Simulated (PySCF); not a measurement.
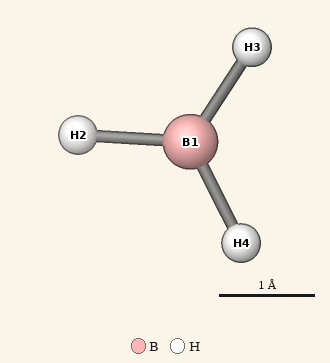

The structure (ball-and-stick view, seen on its broad side; atoms are numbered from 1 in the order of the input). Bond lengths as drawn: B–H 1.19 Å.

## Run report: BH3, frequency calculation

System: BH3.
Method: RKS PBE0-D4/def2-TZVP, density fitting (PySCF 2.14.0).

The geometry comes from this level: PBE0-D4/def2-TZVP.

Log
```
Vibrations: 1147.10 1189.70 1189.99 2556.46 2696.24 2697.23 cm⁻¹, zero-point energy 0.711467 eV
Total energy -722.906479 eV, <S^2> 0.0000
```

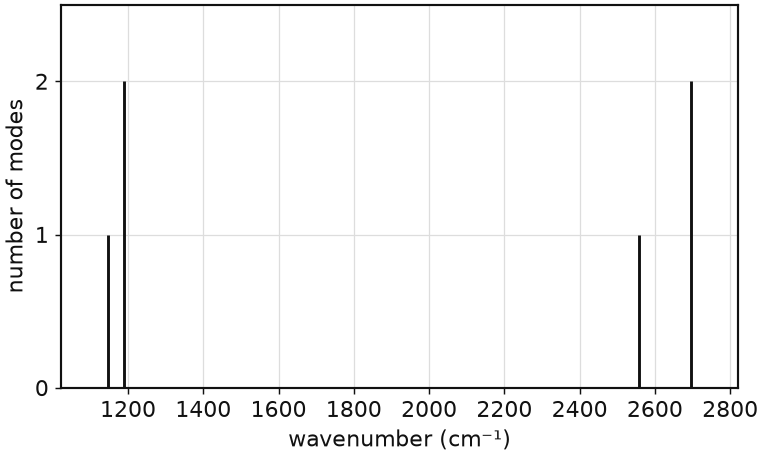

Harmonic vibrational wavenumbers from the force constants; neighbouring modes closer than 7 cm⁻¹ are counted in one stick. 6 modes from 1147 to 2697 cm⁻¹, none imaginary.

The run was set up as follows.

Input file
```python
import json, numpy as np
from pyscf import gto, scf, dft, mp, cc
EV, BOHR = 27.211386245988, 0.529177210903
mol = gto.M(atom="""
B -0.851236 -0.623582 0.038036
H -0.097582 -1.326101 -0.564338
H -0.893093 -0.675731 1.229415
H -1.563579 0.131223 -0.551188
""", basis="def2-tzvp", charge=0, spin=0, max_memory=7225, verbose=0)
def mean_field(mol, dm=None):
    mf = dft.RKS(mol, xc="pbe0").density_fit()
    mf.conv_tol = 1e-9; mf.grids.level = 4
    mf.kernel(dm0=dm)
    if not mf.converged: mf = mf.newton().run(mf.mo_coeff, mf.mo_occ)
    assert mf.converged
    return mf
def d4(mol):
    from pyscf.dispersion.dftd4 import DFTD4Dispersion
    real = gto.M(atom=[(mol.atom_pure_symbol(i), mol.atom_coord(i)) for i in range(4)], unit='B', charge=mol.charge, spin=None, basis='def2-svp', verbose=0)
    r = DFTD4Dispersion(real, xc="pbe0", atm=True).get_dispersion(grad=True); return r["energy"], r["gradient"]
def energy_and_gradient(mol, dm=None):
    mf = mean_field(mol, dm); e, g = d4(mol)
    return mf, (mf.e_tot + e) * EV, (mf.nuc_grad_method().kernel()[:4] + g) * EV / BOHR
out = {}
from pyscf.hessian import thermo
mf = mean_field(mol); n = mol.natm; h = mf.Hessian().kernel(); x0 = mol.atom_coords()
for i in range(n):
    for a in range(3):
        g = []
        for s in (1, -1):
            x = x0.copy(); x[i, a] += s * 0.005; g.append(d4(mol.set_geom_(x, unit='B', inplace=False))[1])
        h[i, :, a, :] += (g[0] - g[1]) / 0.01
for i in range(n): h[i, i] -= h[i].sum(0)  # translational sum rule: the analytic Hessian lacks the grid's response
w = thermo.harmonic_analysis(mol, h, imaginary_freq=False)['freq_wavenumber']; r = w[w > 0] * 1.239842e-4; T = [298.15, 498.15, 698.15, 898.15]
print("Vibrations: " + " ".join(f"{a:.2f}" for a in w) + f" cm⁻¹, zero-point energy {r.sum() / 2:.6f} eV")
A = [r.sum() / 2 + 8.617333e-5 * t * np.log(1 - np.exp(-r / 8.617333e-5 / t)).sum() for t in T]
out.update(energy=(mf.e_tot + d4(mol)[0]) * EV, converged=True, hessian=(h.transpose(0, 2, 1, 3).reshape(3 * n, -1) * EV / BOHR**2).round(5).tolist(), temperatures=T, free_energy=A)
out['s2'] = mf.spin_square()[0]; out['nelec'] = mol.nelec
print(f"Total energy {out['energy']:.6f} eV, <S^2> {out['s2']:.4f}")
json.dump(out, open("out.json", "w"), default=float)
```

Run as:
```bash
OMP_NUM_THREADS=4 python run.py
```

Summary

| quantity | value |
| --- | --- |
| outcome | converged |
| total energy | −722.9065 eV |
| hardware | 4 threads of AMD EPYC, 23 GiB of memory available, shared host |
| wall time | 4.6 s (CPU time 15 s) |
| peak memory | 0.72 GiB |
